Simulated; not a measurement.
# Simulated STM of Co monolayer on Ir(100), started ferromagnetic, part 3 of 3

What would an STM show on Co monolayer on Ir(100), started ferromagnetic at several biases?

Plane-wave DFT, PBE, built-in PAW (the session's first sound run).

So far, work function, upper face (eV): step 2 (relaxation) 4.38; step 3 (images and spectra) 4.37.

## (4) The same run with other settings

Level of this step: plane-wave DFT, PBE, built-in PAW; Tersoff-Hamann images.

A run with a changed input: it repeats the earlier run that gave the images with kpoints.mp_grid.grid from [16, 16, 1] to [4, 4, 1]; its output block differs too.

The input, input.yaml:

```yaml
crystal:
  lattice:
    - [3.84, 0.0, 0.0]
    - [0.0, 3.84, 0.0]
    - [0.0, 0.0, 24.5574468085]
  atoms:
    - { symbol: Ir, position: [0.0, 0.0, 0.3461271877] }
    - { symbol: Ir, position: [0.5, 0.5, 0.3461271877] }
    - { symbol: Ir, position: [0.0, 0.5, 0.4243112112] }
    - { symbol: Ir, position: [0.5, 0.0, 0.4243112112] }
    - { symbol: Ir, position: [0.0, 0.0, 0.5033970057] }
    - { symbol: Ir, position: [0.5, 0.5, 0.5033970057] }
    - { symbol: Ir, position: [0.0, 0.5, 0.5838544512] }
    - { symbol: Ir, position: [0.5, 0.0, 0.5838544512] }
    - { symbol: Co, position: [0.0, 0.0, 0.6511879812], spin: 3.0 }
    - { symbol: Co, position: [0.5, 0.5, 0.6511879812], spin: 3.0 }
magnetization:
  spin_polarized: true
kpoints:
  mp_grid: { grid: [4, 4, 1] }
hamiltonian:
  xc: pbe
scf:
  occupations: { method: fermi_dirac, width: 0.05 }
  convergence: { dr2_threshold: 1.0e-09 }
  n_extra_bands: 22
efield:
  axis: 3
  dipole_correction: true
  ramp_position: 0.97
  ramp_width: 0.06
output:
  band_densities: [{ e_range: [-0.5, 0] }, { e_range: [0, 0.5] }]
  write_potential: true
  write_density: true
  volumetric_format: npy
```

Started as:

```
$ dft run input.yaml --threads 4 --pin off --max-ram 6144MiB --backend cpu --events-out ev --progress --plain --runs-dir out
```

Numbers of over 12 decimals in the logs are rounded to 6 here.

What it wrote:

```text
[...]
Crystal: 10 atoms, lattice volume = 362.114 Å³
Basis set: ecut = 420 eV, 7099 PW (Γ)
Bands: 107, of which v1, the nominal top of the filled ones, is band 85 counted from 1 (84 counted from 0)
Symmetry: 16 space group operations
k-points: 6 of 16
[...]
Starting moments: Σ|m| = 6 μB on 2 of 10 sites
[...]
SCF iter   1: F=—  HF=-105729.885342 eV  |F-HF|=—  |Δ(HF+E_count)|=         —  Δρ=2.29e-2 (↑2.29e-2 ↓1.88e-2)  dr2=9.45e0  dr2_m=5.46e-1  M=5.678 μB ∫|m|=5.787 μB  β_m=1.00  ethr=3.10e-3  p=0.000 e·Å  D=2.62e-7 V/Å  ΔV_dip=-0.00 eV  dr2_dipole=2.02e-1  V_vac-E_F(+/−)=6.59/6.59 eV  ⟨swp⟩=8.2  Hψ=5804  notcnv=0  defer=21
[...]
SCF iter  18: F=-105729.435352 eV  HF=-105729.435352 eV  |F-HF|=5.53e-10  |Δ(HF+E_count)|=  1.02e-10  Δρ=1.77e-7 (↑5.22e-8 ↓1.77e-7)  dr2=4.88e-10  dr2_m=3.87e-11  M=4.715 μB ∫|m|=5.251 μB  ethr=1.00e-12  p=0.095 e·Å  D=4.74e-2 V/Å  ΔV_dip=-1.16 eV  dr2_dipole=1.85e-10  V_vac-E_F(+/−)=4.30/5.47 eV  ⟨swp⟩=12.4  Hψ=4511  notcnv=0
SCF 1 converged in 18 iterations: F = -105729.435352 eV  dr2 = 4.88e-10
[...]
SCF converged after 18 iterations
Magnetization: 4.7155 μB (87.3577 up, 82.6423 down)
Absolute magnetization: 5.2521 μB (∫|ρ↑−ρ↓|, with the PAW one-centre terms)
[...]
Per-site moments (μB) at R_I (Å): [(0.159041, 1.120057), (0.159041, 1.120057), (0.033754, 1.120057), (0.033754, 1.120057), (-0.062959, 1.120057), (-0.062959, 1.120057), (0.353427, 1.045229), (0.353427, 1.045229), (1.856908, 1.045229), (1.856908, 1.045229)]
Free energy (F): -105729.435352 eV
[...]
Internal energy: -105729.326321 eV  (E = F + TS)
E sigma→0 (E₀):  -105729.380837 eV
Entropy (-TS):   -0.109031 eV (-10.903 meV/atom)
Fermi energy:    6.170337 eV
Dipole field:    D = 0.047413 V/Å  (p = 0.094882 e·Å, saw-weighted, corrected)
Work function:   Φ+ = 4.3029 eV   Φ− = 5.4673 eV
[...]
--- Band table (eV; the first three rows and the last of 12) ---
  k-point 0 ↑: bands = [... 81 lower, 5.9151, 6.0210, 6.0210, 6.5102, 6.5354, 6.5517, 6.7494, 6.9907, ... 18 higher]
  k-point 1 ↑: bands = [... 81 lower, 5.4921, 5.5176, 5.7963, 5.8344, 5.8752, 6.0362, 6.2296, 6.3314, ... 18 higher]
  k-point 2 ↑: bands = [... 81 lower, 4.6941, 4.8103, 4.8103, 4.8451, 4.8451, 5.4732, 5.4732, 5.7339, ... 18 higher]
  k-point 5 ↓: bands = [... 81 lower, 6.2227, 6.3296, 6.3296, 6.5628, 6.5628, 6.6606, 6.6606, 7.0180, ... 18 higher]
--- Band densities, each state counted as filled ---
  window                                       electrons  max residual (eV)  cut levels
  e_range: [-0.5, 0]                 3.062500 + 2.687500             2.7e-6           0
  e_range: [0, 0.5]                  3.687500 + 4.625000             8.6e-6           0
```

Run time: 16 s. Hardware: 4 threads of Intel Xeon Platinum 8488C (Sapphire Rapids), shared host; peak memory 1.3 GiB; 59 s of CPU time.

| quantity | this run | earlier run | difference |
| --- | --- | --- | --- |
| work function, upper face (eV) | 4.303 | 4.366 | -0.063 |
| work function, lower face (eV) | 5.467 | 5.556 | -0.088 |
| dipole along the normal (e·Å) | 0.09488 | 0.09696 | -0.0021 |
| total moment (μB) | 4.715 | 4.119 | 0.60 |
| decay constant at -0.5 V (Å⁻¹) | 1.060 | 1.084 | -0.023 |
| corrugation at -0.5 V, setpoint from 2.5 Å (Å) | 0.1282 | 0.04534 | 0.083 |
| corrugation at -0.5 V, setpoint from 2.5 Å, polarised tip (Å) | 0.1240 | 0.05409 | 0.070 |
| decay constant at +0.5 V (Å⁻¹) | 1.104 | 1.080 | 0.024 |
| corrugation at +0.5 V, setpoint from 2.5 Å (Å) | 0.2043 | 0.2549 | -0.051 |

What moves beyond 0.01 in its unit (for the dipole 0.5 % and 5e-5 e·Å, for corrugations under 0.1 Å a tenth of their size): total moment (+0.597 μB), corrugation at -0.5 V, setpoint from 2.5 Å (+0.0828 Å), corrugation at -0.5 V, setpoint from 2.5 Å, polarised tip (+0.0699 Å), work function, lower face (-0.0885 eV) and work function, upper face (-0.063 eV), among others.

The change shows in the results, which are not taken further.

## (5) A changed input: efield.ramp_width = 0.04

Another changed input: it repeats the earlier run that gave the images with efield.ramp_width from 0.06 to 0.04; its output block differs too.

Changes to input.yaml since step 4:

```diff
@@ -19,3 +19,3 @@
 kpoints:
-  mp_grid: { grid: [4, 4, 1] }
+  mp_grid: { grid: [16, 16, 1] }
 hamiltonian:
@@ -30,3 +30,3 @@
   ramp_position: 0.97
-  ramp_width: 0.06
+  ramp_width: 0.04
 output:
```

What it wrote:

```text
[...]
Crystal: 10 atoms, lattice volume = 362.114 Å³
Basis set: ecut = 420 eV, 7099 PW (Γ)
Bands: 107, of which v1, the nominal top of the filled ones, is band 85 counted from 1 (84 counted from 0)
Symmetry: 16 space group operations
k-points: 45 of 256
[...]
Starting moments: Σ|m| = 6 μB on 2 of 10 sites
[...]
SCF iter   1: F=—  HF=-105729.994211 eV  |F-HF|=—  |Δ(HF+E_count)|=         —  Δρ=2.32e-2 (↑2.32e-2 ↓1.84e-2)  dr2=9.30e0  dr2_m=6.24e-1  M=5.255 μB ∫|m|=5.539 μB  β_m=1.00  ethr=3.10e-3  p=-0.000 e·Å  D=-3.27e-6 V/Å  ΔV_dip=0.00 eV  dr2_dipole=1.83e-1  V_vac-E_F(+/−)=6.64/6.64 eV  ⟨swp⟩=8.0  Hψ=42755  notcnv=0  defer=160
[...]
SCF iter  18: F=-105729.556343 eV  HF=-105729.556343 eV  |F-HF|=2.91e-11  |Δ(HF+E_count)|=  7.86e-10  Δρ=1.04e-7 (↑7.52e-8 ↓1.04e-7)  dr2=9.11e-11  dr2_m=2.71e-12  M=4.119 μB ∫|m|=4.785 μB  ethr=1.00e-12  p=0.097 e·Å  D=4.84e-2 V/Å  ΔV_dip=-1.19 eV  dr2_dipole=2.57e-12  V_vac-E_F(+/−)=4.37/5.56 eV  ⟨swp⟩=12.0  Hψ=33546  notcnv=0
SCF 1 converged in 18 iterations: F = -105729.556343 eV  dr2 = 9.11e-11
[...]
SCF converged after 18 iterations
Magnetization: 4.1188 μB (87.0594 up, 82.9406 down)
Absolute magnetization: 4.7885 μB (∫|ρ↑−ρ↓|, with the PAW one-centre terms)
[...]
Per-site moments (μB) at R_I (Å): [(0.043638, 1.120057), (0.043638, 1.120057), (-0.0062227, 1.120057), (-0.0062227, 1.120057), (-0.087246, 1.120057), (-0.087246, 1.120057), (0.266114, 1.045229), (0.266114, 1.045229), (1.834080, 1.045229), (1.834080, 1.045229)]
Free energy (F): -105729.556343 eV
[...]
Internal energy: -105729.443240 eV  (E = F + TS)
E sigma→0 (E₀):  -105729.499792 eV
Entropy (-TS):   -0.113103 eV (-11.310 meV/atom)
Fermi energy:    6.073430 eV
Dipole field:    D = 0.048443 V/Å  (p = 0.096942 e·Å, saw-weighted, corrected)
Work function:   Φ+ = 4.3660 eV   Φ− = 5.5556 eV
[...]
--- Band table (eV; the first three rows and the last of 90) ---
  k-point 0 ↑: bands = [... 81 lower, 5.9430, 6.0204, 6.0204, 6.5279, 6.5401, 6.5920, 6.7364, 7.0566, ... 18 higher]
  k-point 1 ↑: bands = [... 81 lower, 5.9578, 6.0205, 6.0302, 6.4945, 6.4989, 6.5200, 6.6344, 7.0215, ... 18 higher]
  k-point 2 ↑: bands = [... 81 lower, 5.8482, 5.8986, 6.0039, 6.3124, 6.3772, 6.4780, 6.5278, 6.7051, ... 18 higher]
  k-point 44 ↓: bands = [... 81 lower, 6.2245, 6.2917, 6.2917, 6.4956, 6.4956, 6.6334, 6.6334, 6.9655, ... 18 higher]
--- Band densities, each state counted as filled ---
  window                                       electrons  max residual (eV)  cut levels
  e_range: [-0.5, 0]                 3.003906 + 3.621094             3.1e-6           0
  e_range: [0, 0.5]                  2.640625 + 3.921875             4.7e-5           0
```

Elapsed: 2.1 min, on 4 threads; peak memory 3.6 GiB; 8.4 min of CPU time.

Numbers from this step:

```
dipole along the normal : 0.09694 e·Å
```

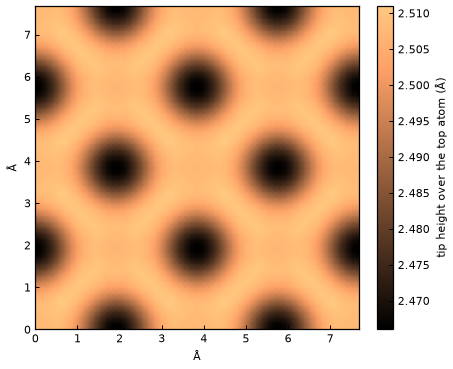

Tip height over the top atom over a1 and a2. Constant current at the density 8.547e-04 e/Å^3, sample bias -0.5 V. The cell is repeated, with its origin at the lower left corner.

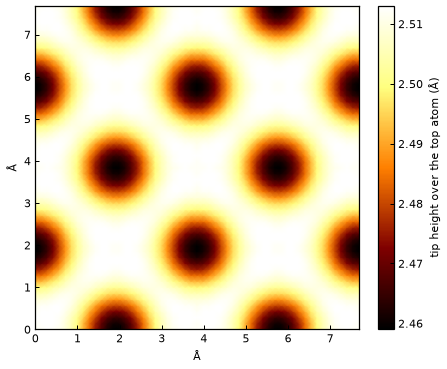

Tip height over the top atom over a1 and a2. Constant current at the density 6.538e-04 e/Å^3, sample bias -0.5 V, tip polarisation 0.4 along the up spin. The cell is repeated, with its origin at the lower left corner.

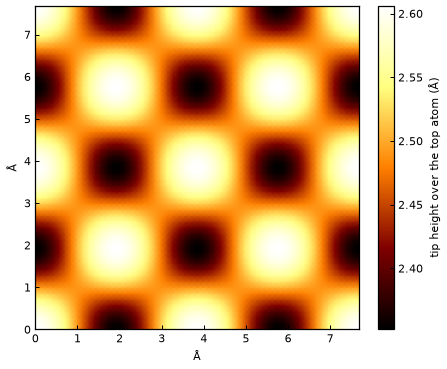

Tip height over the top atom over a1 and a2. Constant current at the density 1.058e-03 e/Å^3, sample bias +0.5 V. The cell is repeated, with its origin at the lower left corner.

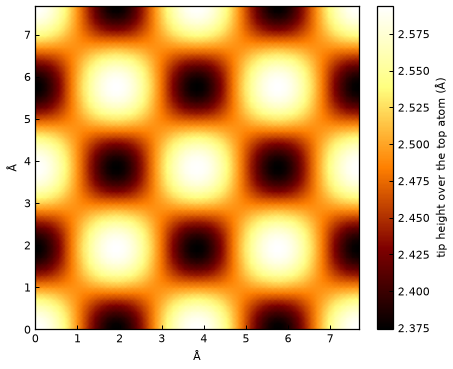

Tip height over the top atom over a1 and a2. Constant current at the density 8.660e-04 e/Å^3, sample bias +0.5 V, tip polarisation 0.4 along the up spin. The cell is repeated, with its origin at the lower left corner.

| quantity | this run | earlier run | difference |
| --- | --- | --- | --- |
| work function, upper face (eV) | 4.366 | 4.366 | 8.1e-5 |
| work function, lower face (eV) | 5.556 | 5.556 | -7.8e-5 |
| dipole along the normal (e·Å) | 0.09694 | 0.09696 | -1.3e-5 |
| total moment (μB) | 4.119 | 4.119 | -3.6e-6 |
| decay constant at -0.5 V (Å⁻¹) | 1.084 | 1.084 | 4.1e-6 |
| corrugation at -0.5 V, setpoint from 2.5 Å (Å) | 0.04534 | 0.04534 | -2.4e-7 |
| corrugation at -0.5 V, setpoint from 2.5 Å, polarised tip (Å) | 0.05409 | 0.05409 | -2.2e-7 |
| decay constant at +0.5 V (Å⁻¹) | 1.080 | 1.080 | 3.7e-6 |
| corrugation at +0.5 V, setpoint from 2.5 Å (Å) | 0.2549 | 0.2549 | 5.7e-8 |

Nothing in the table moves by 0.01 in its unit (for the dipole 0.5 % and 5e-5 e·Å). The run took 18 SCF cycles against 19.

## (6) Outcome

| Quantity | Value |
| --- | --- |
| work function | 4.37 eV |
| filled states, sample bias -0.1 V, setpoint the mean density at 2.5 Å | corrugation 0.17 Å, highest over Co |
| filled states, sample bias -0.1 V, setpoint the mean density at 4 Å | corrugation 0.023 Å, highest over Co |
| filled states, sample bias -0.5 V, setpoint the mean density at 2.5 Å | corrugation 0.045 Å, highest 0.9 Å off the nearest upper atom (Co) |
| filled states, sample bias -0.5 V, setpoint the mean density at 4 Å | corrugation 0.0040 Å, too flat to name a site |
| filled states, sample bias -1 V, setpoint the mean density at 2.5 Å | corrugation 0.035 Å, highest 1.4 Å off the nearest upper atom (Co) |
| filled states, sample bias -1 V, setpoint the mean density at 4 Å | corrugation 0.011 Å, highest over Ir |
| empty states, sample bias +0.1 V, setpoint the mean density at 2.5 Å | corrugation 0.27 Å, highest over Co |
| empty states, sample bias +0.1 V, setpoint the mean density at 4 Å | corrugation 0.046 Å, highest over Co |
| empty states, sample bias +0.5 V, setpoint the mean density at 2.5 Å | corrugation 0.25 Å, highest over Co |
| empty states, sample bias +0.5 V, setpoint the mean density at 4 Å | corrugation 0.047 Å, highest over Co |
| empty states, sample bias +1 V, setpoint the mean density at 2.5 Å | corrugation 0.25 Å, highest over Co |
| empty states, sample bias +1 V, setpoint the mean density at 4 Å | corrugation 0.046 Å, highest over Co |

In words: The bright spots lie over Co or, by bias and height, over a point to the side of Co or, by bias and height, over a site between the upper atoms or, by bias and height, over Ir in the filled states and over Co in the empty states, with corrugations from 0.0040 to 0.27 Å. Between 3 and 5 Å the density falls as exp(−2κz) with κ from 1.05 to 1.13 Å⁻¹, so the current drops by a factor of 8.1 to 9.5 per ångström. A spin-polarised tip changes the corrugation; over all biases run the largest change is from 0.25 to 0.21 Å. Windows of 0.1 eV or less hold few states of the mesh, so their images are sensitive to sampling. The Tersoff-Hamann model takes an s-wave tip and leaves out forces between tip and sample. Images nearer than 3 Å are at the edge of what it can describe. The in-plane cell was held at the value typed in, not relaxed. The magnetic order is the one reached from the typed start; other orders were not compared. Spin-orbit coupling is left out, which matters for the bands of elements this heavy.

[Logs are printed without paths, hosts, clocks, repeated set-up lines and the standing remarks that a program may print on its own settings, such as how far it seeks lower states.]

[Hosts, paths, dates, database ids (printed as entryN), source tags and the programs' standing remarks are cut or masked in the printed files.]
